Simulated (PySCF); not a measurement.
# C₃H₅BOTe: NMR shieldings, spin-spin couplings, relativistic core levels

What do calculations give for the NMR shieldings, spin-spin couplings, relativistic core levels of C₃H₅BOTe (`BO[C@@H]1C=C[Te]1`)?

Programs: PySCF 2.14.0, with routines of our own; each step states its level. All values are computed. Atoms count from 0.

## 1. The system as given

11 atoms, charge 0, multiplicity 1; geometry from: GFN2-xTB.

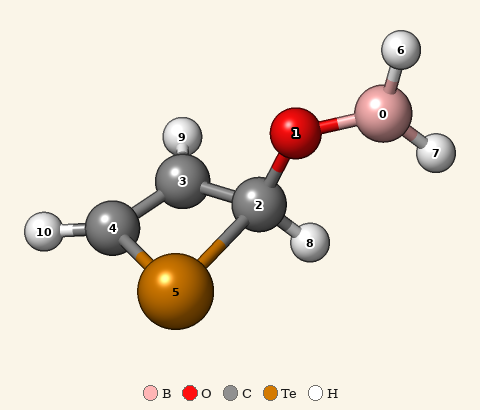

The starting geometry (boron pink, oxygen red, carbon grey, tellurium orange, hydrogen white).

## 2. Relaxing the molecule at PBE0-D3(BJ)/def2-SVP

What the job is given:

```
{"job": {"xc": "PBE0", "basis": "def2-SVP", "d3": "d3bj", "grid": 1, "maxiter": 30, "shake": 0.01, "kind": "geom"}, "charge": 0, "multiplicity": 1}
B      2.229800     0.515300    -0.277630
O      0.979980     0.586400     0.221730
C      0.008080    -0.396270     0.054210
C     -1.282330     0.103860    -0.386880
C     -2.184280    -0.195660     0.565430
Te    -0.860540    -1.070420     1.982500
H      2.902270     1.457430    -0.039340
H      2.592340    -0.367040    -0.940020
H      0.392920    -1.231890    -0.508980
H     -1.489830     0.595350    -1.316220
H     -3.250310    -0.022870     0.629530
```

Started as:

```
$ OMP_NUM_THREADS=1 python heavy_run.py task.json out
```

The driver reads the jobs from task.json and runs them one after another.

Standard output:

```text
step   0  E = -484.96987512  max force = 0.034059
step   1  E = -484.97508048  max force = 0.004945
step   2  E = -484.97532403  max force = 0.002865
step   3  E = -484.97535809  max force = 0.002557
step   4  E = -484.97539697  max force = 0.000853
step   5  E = -484.97540897  max force = 0.000606
step   6  E = -484.97542685  max force = 0.000676
step   7  E = -484.97543279  max force = 0.000470
step   8  E = -484.97543598  max force = 0.000348
optimisation converged
```

Run time: 49 s. Hardware: 1 thread of Arm Neoverse V2, shared host; peak memory 0.52 GiB.

The steps of the relaxation:

| step | energy from step 0 (eV) | largest force component (eV/Å) |
| --- | --- | --- |
| 0 | 0.0000 | 1.7514 |
| 1 | -0.1416 | 0.2543 |
| 2 | -0.1483 | 0.1473 |
| 3 | -0.1492 | 0.1315 |
| 4 | -0.1503 | 0.0439 |
| 5 | -0.1506 | 0.0312 |
| 6 | -0.1511 | 0.0348 |
| 7 | -0.1512 | 0.0242 |
| 8 | -0.1513 | 0.0179 |

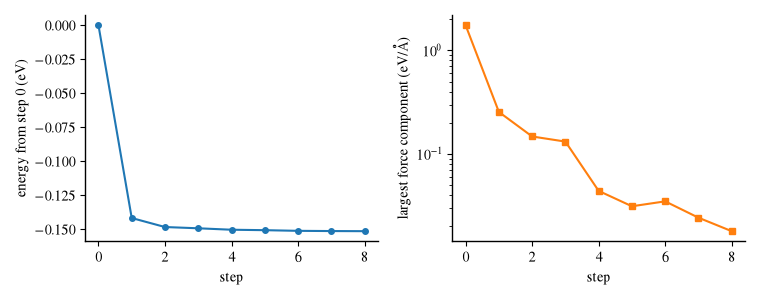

Energy and force, step by step.

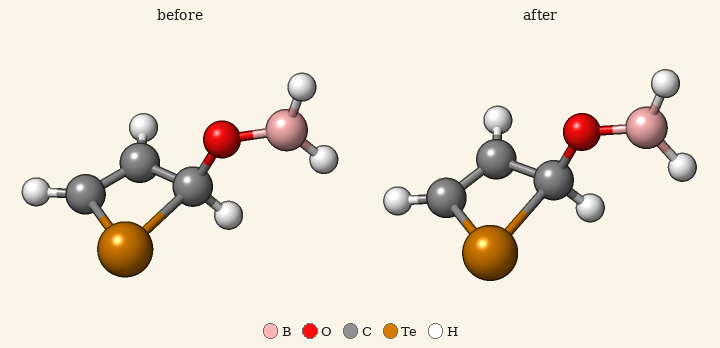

The geometry before (left) and after (right).

Distances of close pairs at the start and the end, largest changes first:

| bond | before (Å) | after (Å) | change (Å) |
| --- | --- | --- | --- |
| B0–H7 | 1.161 | 1.214 | +0.052 |
| C2–C3 | 1.453 | 1.498 | +0.045 |
| C2–Te5 | 2.220 | 2.247 | +0.028 |
| C2–H8 | 1.079 | 1.104 | +0.025 |
| C3–H9 | 1.072 | 1.096 | +0.025 |
| B0–H6 | 1.182 | 1.206 | +0.024 |
| C4–H10 | 1.082 | 1.092 | +0.010 |
| O1–C2 | 1.392 | 1.384 | -0.008 |

The final coordinates are the input of the step that follows.

| at the end point | value |
| --- | --- |
| point group (found at 0.08 Å tolerance) | C1 |
| rotational constants (GHz, main isotopes) | 3.996, 1.397, 1.076 |
| dipole moment (D) | 1.34 |

## 3. NMR shieldings: PBE0/pcJ-1 Te:dyall-v2z, spin–orbit

What the job is given:

```
{"job": {"kind": "hnmr", "xc": "PBE0", "basis": {"default": "pcJ-1", "Te": "dyall-v2z"}, "rel": "so"}, "charge": 0, "multiplicity": 1}
B      2.155119     0.504096    -0.304985
O      0.868618     0.652045     0.069794
C     -0.074511    -0.350065    -0.075525
C     -1.447463     0.113998    -0.453855
C     -2.308092    -0.356750     0.455869
Te    -0.930943    -1.259546     1.792609
H      2.884633     1.448050    -0.129586
H      2.521413    -0.542181    -0.799013
H      0.305620    -1.180455    -0.695715
H     -1.667734     0.700567    -1.353666
H     -3.398024    -0.307036     0.493681
```

Level: PBE0/pcJ-1 Te:dyall-v2z GIAO NMR shielding, X2C with spin-orbit coupling, screened-nuclear two-electron part, Gaussian nuclei, gas phase.

Standard output:

```text
spin-free SCF
coarse grid: 46288 points
cycle   1  E = -7010.6176677210  dE =  4.597e-01  |g| = 5.927e-01  |ddm| = 3.111e+00
cycle   2  E = -7010.5363566993  dE =  8.131e-02  |g| = 8.840e-01  |ddm| = 9.522e-01
cycle   3  E = -7010.6738624000  dE = -1.375e-01  |g| = 1.093e-01  |ddm| = 6.438e-01
cycle   4  E = -7010.6752225980  dE = -1.360e-03  |g| = 6.716e-02  |ddm| = 1.400e-01
cycle   5  E = -7010.6761886425  dE = -9.660e-04  |g| = 1.835e-02  |ddm| = 7.450e-02
cycle   6  E = -7010.6762707736  dE = -8.213e-05  |g| = 5.910e-03  |ddm| = 2.138e-02
cycle   7  E = -7010.6762793167  dE = -8.543e-06  |g| = 1.088e-03  |ddm| = 5.747e-03
final grid: 96944 points
cycle   8  E = -7010.6769871222  dE = -2.980e-06  |g| = 3.098e-03  |ddm| = 2.698e-03
cycle   9  E = -7010.6769859298  dE =  1.192e-06  |g| = 2.715e-03  |ddm| = 3.267e-03
cycle  10  E = -7010.6769871412  dE = -1.211e-06  |g| = 1.516e-03  |ddm| = 3.093e-03
cycle  11  E = -7010.6769876859  dE = -5.447e-07  |g| = 4.275e-04  |ddm| = 1.403e-03
cycle  12  E = -7010.6769877310  dE = -4.503e-08  |g| = 6.703e-05  |ddm| = 4.485e-04
cycle  13  E = -7010.6769877319  dE = -9.277e-10  |g| = 1.008e-05  |ddm| = 7.030e-05
converged SCF energy = -7010.6769877319
two-component SCF
cycle   1  E = -7009.8488875281  dE = -7.010e+03  |FDS-SDF| = 1.134e+02
cycle   2  E = -7011.7635492059  dE = -1.915e+00  |FDS-SDF| = 3.738e-01
cycle   3  E = -7011.7645180448  dE = -9.688e-04  |FDS-SDF| = 1.514e-02
cycle   4  E = -7011.7646538685  dE = -1.358e-04  |FDS-SDF| = 8.746e-03
cycle   5  E = -7011.7646870160  dE = -3.315e-05  |FDS-SDF| = 3.726e-03
cycle   6  E = -7011.7647124303  dE = -2.541e-05  |FDS-SDF| = 2.441e-03
cycle   7  E = -7011.7647195789  dE = -7.149e-06  |FDS-SDF| = 1.171e-03
cycle   8  E = -7011.7647210645  dE = -1.486e-06  |FDS-SDF| = 4.129e-04
cycle   9  E = -7011.7647212316  dE = -1.671e-07  |FDS-SDF| = 2.268e-04
cycle  10  E = -7011.7647212686  dE = -3.697e-08  |FDS-SDF| = 6.154e-05
cycle  11  E = -7011.7647212722  dE = -3.580e-09  |FDS-SDF| = 1.832e-05
converged, E = -7011.7647212722

Field gradients (au) and densities at the nuclei (bohr^-3)
atom        Vxx        Vyy        Vzz        centre      nuclear mean
  0 B     -0.1288    -0.3019     0.4307         70.922         70.921
  1 O     -0.3533    -1.0460     1.3993        310.886        310.876
  2 C      0.0190     0.3030    -0.3220        125.839        125.837
  3 C      0.0056     0.1718    -0.1774        125.891        125.889
  4 C      0.0822     0.2218    -0.3040        125.982        125.980
  5 Te     2.8062     7.4226   -10.2288     224910.622     218099.581
  6 H     -0.0921    -0.1044     0.1965          0.458          0.458
  7 H     -0.0905    -0.0971     0.1877          0.457          0.457
  8 H     -0.1196    -0.1456     0.2652          0.472          0.472
  9 H     -0.1351    -0.1583     0.2933          0.465          0.465
 10 H     -0.1457    -0.1562     0.3019          0.464          0.464
without picture change
  5 Te                         -11.1035                    485646.052

Core orbital energies (eV)
atom   shell        mean    spread
  5 Te 1s       -31665.257   0.000
  5 Te 2s        -4880.015   0.000
  5 Te 3s         -981.462   0.000
  5 Te 4s         -171.113   0.000
  5 Te 5s          -17.796   0.000
  5 Te 2p1/2     -4568.711   0.000
  5 Te 2p3/2     -4294.722   0.034
  5 Te 3p1/2      -853.314   0.000
  5 Te 3p3/2      -801.700   0.097
  5 Te 4p1/2      -126.513   0.000
  5 Te 4p3/2      -116.667   0.254
  5 Te 3d3/2      -576.359   0.095
  5 Te 3d5/2      -565.717   0.125
  5 Te 4d3/2       -45.096   0.327
  5 Te 4d5/2       -43.584   0.419

vertical triplet (scalar unrestricted SCF): 2.134 eV

Shielding tensors (ppm)
atom      isotropic    diamagn.    paramagn.     s11        s22        s33       span
  0 B        52.74      193.60     -140.85      15.64      43.05      99.53      83.89
  1 O        76.34      390.72     -314.38    -136.02      39.13     325.91     461.93
  2 C       142.64      241.08      -98.44      53.27     137.85     236.81     183.54
  3 C        36.29      251.97     -215.69     -44.70      58.95      94.62     139.32
  4 C        76.50      257.40     -180.90     -95.52     134.95     190.07     285.59
  5 Te     2304.72     4966.48    -2661.76    -385.80    3344.59    3955.36    4341.16
  6 H        26.01       29.16       -3.15      25.00      25.54      27.50       2.50
  7 H        25.79       29.51       -3.73      23.72      25.55      28.09       4.38
  8 H        24.46       29.16       -4.70      16.29      27.46      29.62      13.33
  9 H        23.87       29.21       -5.33      15.78      23.31      32.53      16.76
 10 H        23.84       29.96       -6.12      21.65      24.03      25.82       4.17
```

It took 5 min on 1 thread of Arm Neoverse V2, shared host; peak memory 1.8 GiB.

In short:

| quantity | value |
| --- | --- |
| energy from spin-orbit coupling | -1.0877 Eh |

## 4. Spin-spin couplings: PBE0/pcJ-1 Te:dyall-v2z, spin–orbit

Settings changed since step 3:

```diff
@@ -1,2 +1,2 @@
-{"job": {"kind": "hnmr", "xc": "PBE0", "basis": {"default": "pcJ-1", "Te": "dyall-v2z"}, "rel": "so"}, "charge": 0, "multiplicity": 1}
+{"job": {"kind": "hj", "xc": "PBE0", "basis": {"default": "pcJ-1", "Te": "dyall-v2z"}, "rel": "so", "atoms": [5]}, "charge": 0, "multiplicity": 1}
 B      2.155119     0.504096    -0.304985
```

Level: PBE0/pcJ-1 Te:dyall-v2z indirect spin-spin coupling, X2C with spin-orbit coupling, screened-nuclear two-electron part, Gaussian nuclei, gas phase.

Standard output:

```text
spin-free SCF
coarse grid: 46288 points
cycle   1  E = -7010.6176677210  dE =  4.597e-01  |g| = 5.927e-01  |ddm| = 3.111e+00
cycle   2  E = -7010.5363566993  dE =  8.131e-02  |g| = 8.840e-01  |ddm| = 9.522e-01
cycle   3  E = -7010.6738624000  dE = -1.375e-01  |g| = 1.093e-01  |ddm| = 6.438e-01
cycle   4  E = -7010.6752225980  dE = -1.360e-03  |g| = 6.716e-02  |ddm| = 1.400e-01
cycle   5  E = -7010.6761886425  dE = -9.660e-04  |g| = 1.835e-02  |ddm| = 7.450e-02
cycle   6  E = -7010.6762707736  dE = -8.213e-05  |g| = 5.910e-03  |ddm| = 2.138e-02
cycle   7  E = -7010.6762793167  dE = -8.543e-06  |g| = 1.088e-03  |ddm| = 5.747e-03
final grid: 96944 points
cycle   8  E = -7010.6769871222  dE = -2.980e-06  |g| = 3.098e-03  |ddm| = 2.698e-03
cycle   9  E = -7010.6769859298  dE =  1.192e-06  |g| = 2.715e-03  |ddm| = 3.267e-03
cycle  10  E = -7010.6769871412  dE = -1.211e-06  |g| = 1.516e-03  |ddm| = 3.093e-03
cycle  11  E = -7010.6769876859  dE = -5.447e-07  |g| = 4.275e-04  |ddm| = 1.403e-03
cycle  12  E = -7010.6769877310  dE = -4.503e-08  |g| = 6.703e-05  |ddm| = 4.485e-04
cycle  13  E = -7010.6769877319  dE = -9.277e-10  |g| = 1.008e-05  |ddm| = 7.030e-05
converged SCF energy = -7010.6769877319
two-component SCF
cycle   1  E = -7009.8488875281  dE = -7.010e+03  |FDS-SDF| = 1.134e+02
cycle   2  E = -7011.7635492059  dE = -1.915e+00  |FDS-SDF| = 3.738e-01
cycle   3  E = -7011.7645180448  dE = -9.688e-04  |FDS-SDF| = 1.514e-02
cycle   4  E = -7011.7646538685  dE = -1.358e-04  |FDS-SDF| = 8.746e-03
cycle   5  E = -7011.7646870160  dE = -3.315e-05  |FDS-SDF| = 3.726e-03
cycle   6  E = -7011.7647124303  dE = -2.541e-05  |FDS-SDF| = 2.441e-03
cycle   7  E = -7011.7647195789  dE = -7.149e-06  |FDS-SDF| = 1.171e-03
cycle   8  E = -7011.7647210645  dE = -1.486e-06  |FDS-SDF| = 4.129e-04
cycle   9  E = -7011.7647212316  dE = -1.671e-07  |FDS-SDF| = 2.268e-04
cycle  10  E = -7011.7647212686  dE = -3.697e-08  |FDS-SDF| = 6.154e-05
cycle  11  E = -7011.7647212722  dE = -3.580e-09  |FDS-SDF| = 1.832e-05
converged, E = -7011.7647212722

Indirect spin-spin couplings
  i        j     bonds      J/Hz   K/1e19 T2/J   anisotropy/Hz
  5 125Te   0  11B    3        2.77       -2.26        12.5
  5 125Te   1  17O    2       20.68       39.90       -38.2
  5 125Te   2  13C    1       23.94      -24.91      -162.8
  5 125Te   3  13C    2      -63.72       66.30       102.5
  5 125Te   4  13C    1      213.96     -222.62      -277.3
  5 125Te   6   1H    4       -2.13        0.56        -5.0
  5 125Te   7   1H    4       -0.54        0.14         5.3
  5 125Te   8   1H    2      -36.60        9.58        53.8
  5 125Te   9   1H    3        2.31       -0.60      -164.4
  5 125Te  10   1H    2      -52.70       13.79        52.2
```

It took 3.6 min on 1 thread of Arm Neoverse V2, shared host; peak memory 1.4 GiB.

In short:

| quantity | value |
| --- | --- |
| energy from spin-orbit coupling | -1.0877 Eh |

## 5. Relativistic core levels: PBE0/pcJ-1 Te:dyall-v2z, spin–orbit

Settings changed since step 4:

```diff
@@ -1,2 +1,2 @@
-{"job": {"kind": "hj", "xc": "PBE0", "basis": {"default": "pcJ-1", "Te": "dyall-v2z"}, "rel": "so", "atoms": [5]}, "charge": 0, "multiplicity": 1}
+{"job": {"kind": "hxps", "xc": "PBE0", "basis": {"default": "pcJ-1", "Te": "dyall-v2z"}, "rel": "so", "holes": [[5, "3d"]]}, "charge": 0, "multiplicity": 1}
 B      2.155119     0.504096    -0.304985
```

Level: PBE0/pcJ-1 Te:dyall-v2z core ionisation, delta-SCF with one localised hole, X2C with spin-orbit coupling, screened-nuclear two-electron part, Gaussian nuclei, gas phase.

Standard output:

```text
spin-free SCF
coarse grid: 46288 points
cycle   1  E = -7010.6176677210  dE =  4.597e-01  |g| = 5.927e-01  |ddm| = 3.111e+00
cycle   2  E = -7010.5363566993  dE =  8.131e-02  |g| = 8.840e-01  |ddm| = 9.522e-01
cycle   3  E = -7010.6738624000  dE = -1.375e-01  |g| = 1.093e-01  |ddm| = 6.438e-01
cycle   4  E = -7010.6752225980  dE = -1.360e-03  |g| = 6.716e-02  |ddm| = 1.400e-01
cycle   5  E = -7010.6761886425  dE = -9.660e-04  |g| = 1.835e-02  |ddm| = 7.450e-02
cycle   6  E = -7010.6762707736  dE = -8.213e-05  |g| = 5.910e-03  |ddm| = 2.138e-02
cycle   7  E = -7010.6762793167  dE = -8.543e-06  |g| = 1.088e-03  |ddm| = 5.747e-03
final grid: 96944 points
cycle   8  E = -7010.6769871222  dE = -2.980e-06  |g| = 3.098e-03  |ddm| = 2.698e-03
cycle   9  E = -7010.6769859298  dE =  1.192e-06  |g| = 2.715e-03  |ddm| = 3.267e-03
cycle  10  E = -7010.6769871412  dE = -1.211e-06  |g| = 1.516e-03  |ddm| = 3.093e-03
cycle  11  E = -7010.6769876859  dE = -5.447e-07  |g| = 4.275e-04  |ddm| = 1.403e-03
cycle  12  E = -7010.6769877310  dE = -4.503e-08  |g| = 6.703e-05  |ddm| = 4.485e-04
cycle  13  E = -7010.6769877319  dE = -9.277e-10  |g| = 1.008e-05  |ddm| = 7.030e-05
converged SCF energy = -7010.6769877319
two-component SCF
cycle   1  E = -7009.8488875281  dE = -7.010e+03  |FDS-SDF| = 1.134e+02
cycle   2  E = -7011.7635492059  dE = -1.915e+00  |FDS-SDF| = 3.738e-01
cycle   3  E = -7011.7645180448  dE = -9.688e-04  |FDS-SDF| = 1.514e-02
cycle   4  E = -7011.7646538685  dE = -1.358e-04  |FDS-SDF| = 8.746e-03
cycle   5  E = -7011.7646870160  dE = -3.315e-05  |FDS-SDF| = 3.726e-03
cycle   6  E = -7011.7647124303  dE = -2.541e-05  |FDS-SDF| = 2.441e-03
cycle   7  E = -7011.7647195789  dE = -7.149e-06  |FDS-SDF| = 1.171e-03
cycle   8  E = -7011.7647210645  dE = -1.486e-06  |FDS-SDF| = 4.129e-04
cycle   9  E = -7011.7647212316  dE = -1.671e-07  |FDS-SDF| = 2.268e-04
cycle  10  E = -7011.7647212686  dE = -3.697e-08  |FDS-SDF| = 6.154e-05
cycle  11  E = -7011.7647212722  dE = -3.580e-09  |FDS-SDF| = 1.832e-05
converged, E = -7011.7647212722

Field gradients (au) and densities at the nuclei (bohr^-3)
atom        Vxx        Vyy        Vzz        centre      nuclear mean
  0 B     -0.1288    -0.3019     0.4307         70.922         70.921
  1 O     -0.3533    -1.0460     1.3993        310.886        310.876
  2 C      0.0190     0.3030    -0.3220        125.839        125.837
  3 C      0.0056     0.1718    -0.1774        125.891        125.889
  4 C      0.0822     0.2218    -0.3040        125.982        125.980
  5 Te     2.8062     7.4226   -10.2288     224910.622     218099.581
  6 H     -0.0921    -0.1044     0.1965          0.458          0.458
  7 H     -0.0905    -0.0971     0.1877          0.457          0.457
  8 H     -0.1196    -0.1456     0.2652          0.472          0.472
  9 H     -0.1351    -0.1583     0.2933          0.465          0.465
 10 H     -0.1457    -0.1562     0.3019          0.464          0.464
without picture change
  5 Te                         -11.1035                    485646.052

Core orbital energies (eV)
atom   shell        mean    spread
  5 Te 1s       -31665.257   0.000
  5 Te 2s        -4880.015   0.000
  5 Te 3s         -981.462   0.000
  5 Te 4s         -171.113   0.000
  5 Te 5s          -17.796   0.000
  5 Te 2p1/2     -4568.711   0.000
  5 Te 2p3/2     -4294.722   0.034
  5 Te 3p1/2      -853.314   0.000
  5 Te 3p3/2      -801.700   0.097
  5 Te 4p1/2      -126.513   0.000
  5 Te 4p3/2      -116.667   0.254
  5 Te 3d3/2      -576.359   0.095
  5 Te 3d5/2      -565.717   0.125
  5 Te 4d3/2       -45.096   0.327
  5 Te 4d5/2       -43.584   0.419

hole in 3d5/2 of atom 5
cycle   1  E = -6989.8497458369  dE = -6.990e+03  |FDS-SDF| = 4.660e+00
cycle   2  E = -6989.9932095672  dE = -1.435e-01  |FDS-SDF| = 3.576e+00
cycle   3  E = -6990.5283994783  dE = -5.352e-01  |FDS-SDF| = 3.134e-01
cycle   4  E = -6990.5392211946  dE = -1.082e-02  |FDS-SDF| = 2.260e-01
cycle   5  E = -6990.5520326525  dE = -1.281e-02  |FDS-SDF| = 3.615e-02
cycle   6  E = -6990.5522625931  dE = -2.299e-04  |FDS-SDF| = 1.119e-02
cycle   7  E = -6990.5522931811  dE = -3.059e-05  |FDS-SDF| = 3.091e-03
cycle   8  E = -6990.5522959230  dE = -2.742e-06  |FDS-SDF| = 9.788e-04
cycle   9  E = -6990.5522962215  dE = -2.985e-07  |FDS-SDF| = 3.136e-04
cycle  10  E = -6990.5522962829  dE = -6.140e-08  |FDS-SDF| = 1.567e-04
converged, E = -6990.5522962829

Core binding energies (eV)
atom   line    delta-SCF   -orbital   splitting
  5 Te 3d5/2     577.224     565.72    10.642
```

Run time: 2.6 min. Hardware: 1 thread of Arm Neoverse V2, shared host; peak memory 1.5 GiB.

Key values:

| quantity | value |
| --- | --- |
| energy from spin-orbit coupling | -1.0877 Eh |

## 6. NMR shieldings: PBE0/pcJ-1 Te:dyall-v2z, spin-free

Settings changed since step 5:

```diff
@@ -1,2 +1,2 @@
-{"job": {"kind": "hxps", "xc": "PBE0", "basis": {"default": "pcJ-1", "Te": "dyall-v2z"}, "rel": "so", "holes": [[5, "3d"]]}, "charge": 0, "multiplicity": 1}
+{"job": {"kind": "hnmr", "xc": "PBE0", "basis": {"default": "pcJ-1", "Te": "dyall-v2z"}, "rel": "sf"}, "charge": 0, "multiplicity": 1}
 B      2.155119     0.504096    -0.304985
```

With the program's defaults for keys left out, this is: PBE0/pcJ-1 Te:dyall-v2z GIAO NMR shielding, spin-free X2C, Gaussian nuclei, gas phase.

Standard output:

```text
spin-free SCF
coarse grid: 46288 points
cycle   1  E = -7010.6176677210  dE =  4.597e-01  |g| = 5.927e-01  |ddm| = 3.111e+00
cycle   2  E = -7010.5363566993  dE =  8.131e-02  |g| = 8.840e-01  |ddm| = 9.522e-01
cycle   3  E = -7010.6738624000  dE = -1.375e-01  |g| = 1.093e-01  |ddm| = 6.438e-01
cycle   4  E = -7010.6752225980  dE = -1.360e-03  |g| = 6.716e-02  |ddm| = 1.400e-01
cycle   5  E = -7010.6761886425  dE = -9.660e-04  |g| = 1.835e-02  |ddm| = 7.450e-02
cycle   6  E = -7010.6762707736  dE = -8.213e-05  |g| = 5.910e-03  |ddm| = 2.138e-02
cycle   7  E = -7010.6762793167  dE = -8.543e-06  |g| = 1.088e-03  |ddm| = 5.747e-03
final grid: 96944 points
cycle   8  E = -7010.6769871222  dE = -2.980e-06  |g| = 3.098e-03  |ddm| = 2.698e-03
cycle   9  E = -7010.6769859298  dE =  1.192e-06  |g| = 2.715e-03  |ddm| = 3.267e-03
cycle  10  E = -7010.6769871412  dE = -1.211e-06  |g| = 1.516e-03  |ddm| = 3.093e-03
cycle  11  E = -7010.6769876859  dE = -5.447e-07  |g| = 4.275e-04  |ddm| = 1.403e-03
cycle  12  E = -7010.6769877310  dE = -4.503e-08  |g| = 6.703e-05  |ddm| = 4.485e-04
cycle  13  E = -7010.6769877319  dE = -9.277e-10  |g| = 1.008e-05  |ddm| = 7.030e-05
converged SCF energy = -7010.6769877319
check of the scalar solution
cycle   1  E = -7010.6769877320  dE = -7.011e+03  |FDS-SDF| = 1.008e-05
cycle   2  E = -7010.6769877319  dE =  5.639e-11  |FDS-SDF| = 1.192e-05
converged, E = -7010.6769877319

Field gradients (au) and densities at the nuclei (bohr^-3)
atom        Vxx        Vyy        Vzz        centre      nuclear mean
  0 B     -0.1289    -0.3023     0.4312         70.922         70.921
  1 O     -0.3548    -1.0466     1.4013        310.887        310.876
  2 C      0.0218     0.3032    -0.3250        125.839        125.837
  3 C      0.0069     0.1695    -0.1764        125.891        125.888
  4 C      0.0853     0.2202    -0.3055        125.980        125.978
  5 Te     2.7917     7.5297   -10.3214     224747.765     217936.604
  6 H     -0.0920    -0.1044     0.1965          0.458          0.458
  7 H     -0.0905    -0.0971     0.1876          0.457          0.457
  8 H     -0.1197    -0.1454     0.2651          0.472          0.472
  9 H     -0.1349    -0.1584     0.2933          0.465          0.465
 10 H     -0.1456    -0.1562     0.3018          0.464          0.464
without picture change
  5 Te                         -11.2063                    485663.672

Core orbital energies (eV)
atom   shell        mean    spread
  5 Te 1s       -31666.920   0.000
  5 Te 2s        -4880.401   0.000
  5 Te 3s         -981.583   0.000
  5 Te 4s         -171.155   0.000
  5 Te 5s          -17.808   0.000
  5 Te 2p        -4382.480   0.056
  5 Te 3p         -818.299   0.161
  5 Te 4p         -119.844   0.408
  5 Te 3d         -570.034   0.140
  5 Te 4d          -44.211   0.464

Shielding tensors (ppm)
atom      isotropic    diamagn.    paramagn.     s11        s22        s33       span
  0 B        50.82      194.13     -143.31      15.03      41.62      95.82      80.79
  1 O        72.83      392.90     -320.06    -139.12      35.72     321.91     461.03
  2 C        99.67      241.89     -142.22      66.68      84.85     147.47      80.79
  3 C        41.83      253.01     -211.19     -38.73      59.86     104.35     143.07
  4 C        33.25      258.62     -225.37     -82.24      25.03     156.95     239.19
  5 Te     1091.11     5417.04    -4325.93   -1365.48    1753.93    2884.87    4250.34
  6 H        26.13       29.17       -3.03      25.37      25.53      27.49       2.11
  7 H        25.88       29.51       -3.62      23.59      25.80      28.27       4.68
  8 H        25.21       29.09       -3.88      20.05      26.06      29.51       9.46
  9 H        25.98       29.22       -3.25      22.75      23.06      32.12       9.36
 10 H        23.85       29.88       -6.03      22.71      23.92      24.92       2.22
```

Run time: 74 s. Hardware: 1 thread of Arm Neoverse V2, shared host; peak memory 1.4 GiB.

(Continued in part 2 of 2.)
